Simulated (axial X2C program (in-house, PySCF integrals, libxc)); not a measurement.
## Relativistic diatomic calculation, with input and output: ZnH

- system: ZnH, single determinant with M_S = 1/2 and |Λ| = 0.
- method: PBE0, spin-free X2C-1e, Zn dyall-cv3z, H dyall-v3z (cores contracted) (axial X2C program (in-house, PySCF integrals, libxc))

**Input file**
```
{"zs": [30, 1], "q": 0, "bas": ["dyall-cv3z", "dyall-v3z"], "levels": ["PBE0", "HF", "PBE"], "cc": true, "r0": 1.5, "thr": -2.0, "nmax": 90, "npts": 10, "nst": 2, "ntry": 6}
```

The line is the task of a batch: nuclear charges, charge, bases, the levels to run, a first guess of the distance and further settings. This report covers PBE0 without spin-orbit coupling. The log is that of the reference distance 1.602 Å, started from orbitals converged before.

Launched within a batch (the task file carries these settings):
```bash
python <driver script> task.json out
```

**Output**
```
spin-free X2C-1e  PBE0
basis functions 125  fitting functions 660  grid points 5070
iter        total energy     max residual
   1      -1796.255116418     3.89e-05
   2      -1796.255116427     5.46e-05
   3      -1796.255116437     1.39e-05
   4      -1796.255116439     8.13e-06
   5      -1796.255116440     1.96e-06
converged
one-electron -2523.61123018  Coulomb 789.61894346  exact exchange -17.68378735  xc functional -54.48872796  nuclear repulsion 9.90968560
```

**The points of the curve**

```tsv
R (Å)	E (hartree)	dipole (D; origin at the first atom, positive when the second is positive)	highest filled (eV)	lowest empty (eV)
1.506	−1796.253470	−0.31	−5.37	−2.19
1.554	−1796.254776	−0.41	−5.43	−2.25
1.602	−1796.255116	−0.51	−5.48	−2.32
1.658	−1796.254559	−0.62	−5.55	−2.40
1.714	−1796.253225	−0.73	−5.62	−2.47
```

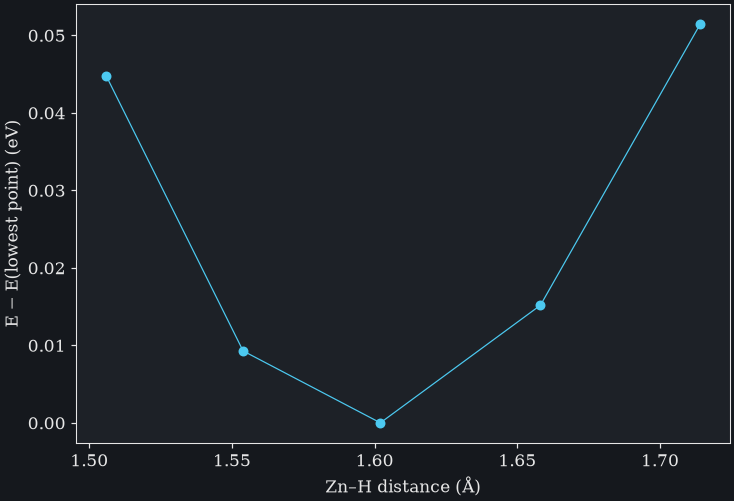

Fig. 1: Energy at 5 bond lengths, for one set of occupations held fixed; the line joins the points. A polynomial of degree 3 through 5 points gives rₑ = 1.597 Å, ωₑ = 1583 cm⁻¹ and Bₑ = 6.658 cm⁻¹. The minimum lies 1.01 eV below Zn + H, each computed as one determinant at the same level.

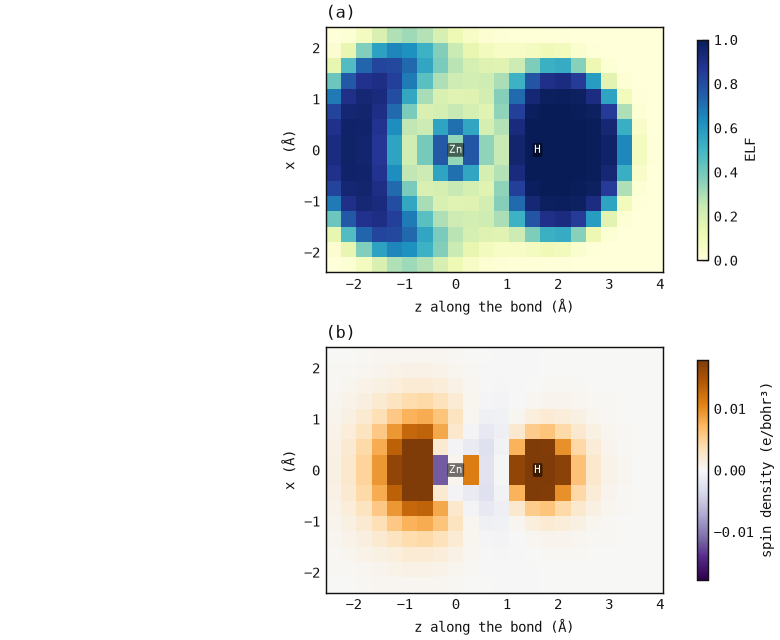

Fig. 2: (a) electron localisation function; (b) spin density, in a plane that holds the axis, at 1.60 Å, on points 0.3 Å apart (one half computed, the other mirrored); the structure near the nuclei is finer than these points.

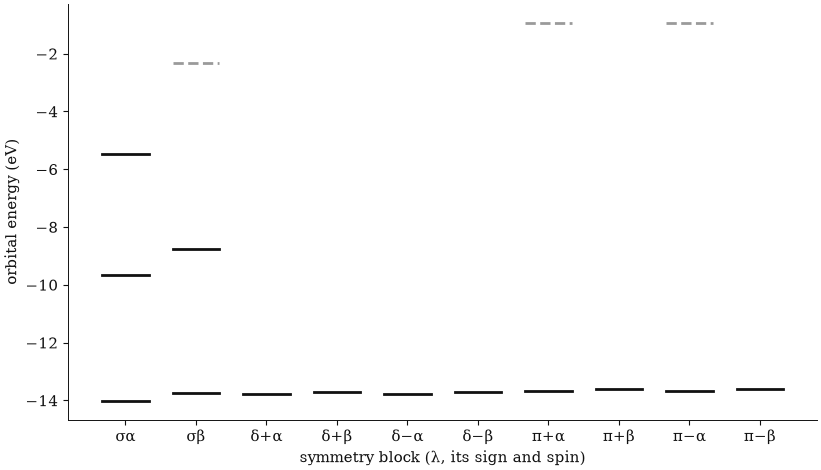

Fig. 3: Orbital energies near the frontier at 1.60 Å, filled (solid) and empty (dashed); a label such as π−α means λ = −1 and α spin. The highest filled orbital (σα; 45 % Zn p, 36 % Zn s) lies at −5.48 eV, the lowest empty one (σβ; 44 % Zn p, 36 % Zn s) at −2.32 eV.

**Summary**

- outcome: converged
- bond length rₑ: 1.597 Å
- ωₑ: 1583 cm⁻¹
- energy at the minimum: −1796.25512 hartree
- depth below the fragments: 1.01 eV
- largest ⟨S²⟩ along the curve: 0.76
- hardware: 1 CPU thread, shared host
- wall time: 2.3 s

**Notes**

To bear in mind: 5 of the 10 points asked for were kept.
